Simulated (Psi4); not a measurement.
# Excited-state calculation of CH₅Al

CH₅Al, computed with TDDFT (wB97)/jun-cc-pVDZ, RKS, DKH3 (Psi4 1.11).

The run did not end well. The geometry comes from this level: GFN2-xTB.

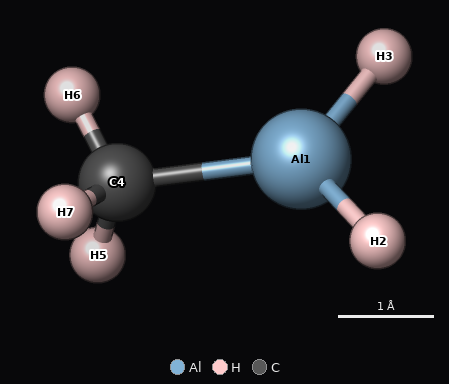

Figure 1. The input geometry (ball-and-stick view, seen at a tilt; atoms are numbered from 1 in the order of the input). Sticks mark near contacts. Bond lengths as drawn: Al–C 1.98 Å, Al–H 1.55 Å and C–H 1.10 Å.

## Input file (input.in)
```
memory 1600 MB

molecule mol {
  Al     0.532240     0.925980    -0.002840
  H      2.079610     1.030730     0.039470
  H     -0.157080     2.315610    -0.032820
  C     -0.456800    -0.794540    -0.002750
  H     -0.578610    -1.223840    -1.005100
  H     -1.469240    -0.690290     0.408830
  H      0.049890    -1.563640     0.595200
  symmetry c1
  no_reorient
  no_com
}

set {
  basis jun-cc-pVDZ
  tdscf_states 3
  tdscf_tda false
  tdscf_triplets also
  maxiter 2
  relativistic dkh
  dkh_order 3
}

energy('td-wb97')
```

Run on 1 thread of Intel Xeon (Granite Rapids), 12 GiB of memory available, shared host.

Launch command:
```bash
psi4 -i input.in -o input.out -n 1
```

## Output
```
Psi4 1.11 release

Relativistic analytic gradients are not implemented yet, re-routing to finite differences.

   => Loading Basis Set <=

    Name: JUN-CC-PVDZ
    Role: ORBITAL
    Keyword: BASIS

         ---------------------------------------------------------
                                   SCF
                              RKS Reference
                        1 Threads,   1525 MiB Core
         ---------------------------------------------------------

  ==> Geometry <==

    Molecular point group: c1
    Full point group: C1

    Geometry (in Angstrom), charge = 0, multiplicity = 1:

       Center              X                  Y                   Z               Mass
    ------------   -----------------  -----------------  -----------------  -----------------
         AL           0.532240000000     0.925980000000    -0.002840000000    26.981538530000
         H            2.079610000000     1.030730000000     0.039470000000     1.007825032230
         H           -0.157080000000     2.315610000000    -0.032820000000     1.007825032230
         C           -0.456800000000    -0.794540000000    -0.002750000000    12.000000000000
         H           -0.578610000000    -1.223840000000    -1.005100000000     1.007825032230
         H           -1.469240000000    -0.690290000000     0.408830000000     1.007825032230
         H            0.049890000000    -1.563640000000     0.595200000000     1.007825032230

  Running in c1 symmetry.

  Rotational constants: A =      2.60779  B =      0.30478  C =      0.28724 [cm^-1]
  Rotational constants: A =  78179.63929  B =   9136.95212  C =   8611.27791 [MHz]
  Nuclear repulsion =   50.267355864409339

  Charge       = 0
  Multiplicity = 1
  Electrons    = 24
  Nalpha       = 12
  Nbeta        = 12

  ==> Algorithm <==

  SCF Algorithm Type is DF.
  DIIS enabled.
  MOM disabled.
  Fractional occupation disabled.
  Guess Type is SAD.
  Energy threshold   = 1.00e-06
  Density threshold  = 1.00e-06
  Integral threshold = 1.00e-12

  ==> Primary Basis <==

  Basis Set: JUN-CC-PVDZ
    Blend: JUN-CC-PVDZ
    Number of shells: 33
    Number of basis functions: 65
    Number of Cartesian functions: 67
    Spherical Harmonics?: true
    Max angular momentum: 2

  ==> DFT Potential <==

   => LibXC <=

    Version 7.1.2

   => Composite Functional: WB97 <=

    wB97 GGA Exchange-Correlation Functional

    Deriv               =              1
    GGA                 =           TRUE
    Meta                =          FALSE

    Exchange Hybrid     =          FALSE
    MP2 Hybrid          =          FALSE

   => Exchange-Correlation Functionals <=

    1.0000   wB97 range-separated functional

   => Exact (HF) Exchange <=

    1.0000            HF,LR [omega = 0.4000]

   => LibXC Density Thresholds  <==

    XC_HYB_GGA_XC_WB97:  1.00E-14

   => Molecular Quadrature <=

    Radial Scheme          =       TREUTLER
    Pruning Scheme         =           NONE
    Nuclear Scheme         =       TREUTLER

    Blocking Scheme        =         OCTREE
    BS radius alpha        =              1
    Pruning alpha          =              1
    Radial Points          =             75
    Spherical Points       =            302
    Total Points           =         153852
    Total Blocks           =           1195
    Max Points             =            256
    Max Functions          =             65
    Weights Tolerance      =       1.00E-15

   => Loading Basis Set <=

    Name: (JUN-CC-PVDZ AUX)
    Role: JKFIT
    Keyword: DF_BASIS_SCF

   => Loading Basis Set <=

    Name: (JUN-CC-PVDZ AUX)
    Role: DECON
    Keyword: BASIS_RELATIVISTIC

  ==> Integral Setup <==

  DFHelper Memory: AOs need 0.031 GiB; user supplied 0.846 GiB.
  SCF_SUBTYPE=INCORE selected. In-core MEM_DF algorithm will be used.
  Using in-core AOs.

  ==> MemDFJK: Density-Fitted J/K Matrices <==

    J tasked:                   Yes
    K tasked:                    No
    wK tasked:                  Yes
    Omega:                4.000E-01
    Memory [MiB]:               866
    Algorithm:                 Core
    Schwarz Cutoff:           1E-12
    Mask sparsity (%):       0.0000
    Fitting Condition:        1E-10

   => Auxiliary Basis Set <=

  Basis Set: (JUN-CC-PVDZ AUX)
    Blend: JUN-CC-PVDZ-JKFIT
    Number of shells: 111
    Number of basis functions: 315
    Number of Cartesian functions: 356
    Spherical Harmonics?: true
    Max angular momentum: 3

  Cached 100.0% of DFT collocation blocks in 0.271 [GiB].

    Computing 3-order Douglas-Kroll-Hess integrals.
    Adding Douglas-Kroll-Hess corrections to the potential integrals.
  Minimum eigenvalue in the overlap matrix is 2.1487327582E-03.
  Reciprocal condition number of the overlap matrix is 3.3925997960E-04.
    Using symmetric orthogonalization.

  ==> Pre-Iterations <==

  SCF Guess: Superposition of Atomic Densities via on-the-fly atomic UHF (no occupation information).

   -------------------------
    Irrep   Nso     Nmo
   -------------------------
     A         65      65
   -------------------------
    Total      65      65
   -------------------------

  ==> Iterations <==

                           Total Energy        Delta E     RMS |[F,P]|

   @DF-RKS iter SAD:  -283.05953714644630   -2.83060e+02   0.00000e+00
   @DF-RKS iter   1:  -283.75857205718302   -6.99035e-01   7.71845e-03 ADIIS/DIIS
   @DF-RKS iter   2:  -283.83038354664745   -7.18115e-02   5.21507e-03 ADIIS/DIIS

PsiException: Could not converge SCF iterations in 2 iterations.

  Failed to converge.

psi4.driver.p4util.exceptions.SCFConvergenceError: Could not converge SCF iterations in 2 iterations.

Printing out the relevant lines from the Psithon --> Python processed input file:
    core.set_global_option("TDSCF_TDA", "false")
    core.set_global_option("TDSCF_TRIPLETS", "also")
    core.set_global_option("MAXITER", 2)
    core.set_global_option("RELATIVISTIC", "dkh")
    core.set_global_option("DKH_ORDER", 3)
--> energy('td-wb97')

!-----------------------------------------------------!
!                                                     !
!  Could not converge SCF iterations in 2 iterations. !
!                                                     !
!-----------------------------------------------------!

    Psi4 run time: 0:00:03.49
```

## What the run reported

| quantity | value |
| --- | --- |
| outcome | not converged |
| wall time | 5.7 s |
| peak memory | 0.54 GiB |

## Diagnosis

Some settings of this run were drawn to be unusual or wrong (maxiter set to 2). The run did not converge: “Could not converge SCF iterations in 2 iterations.” Its last values are not results.
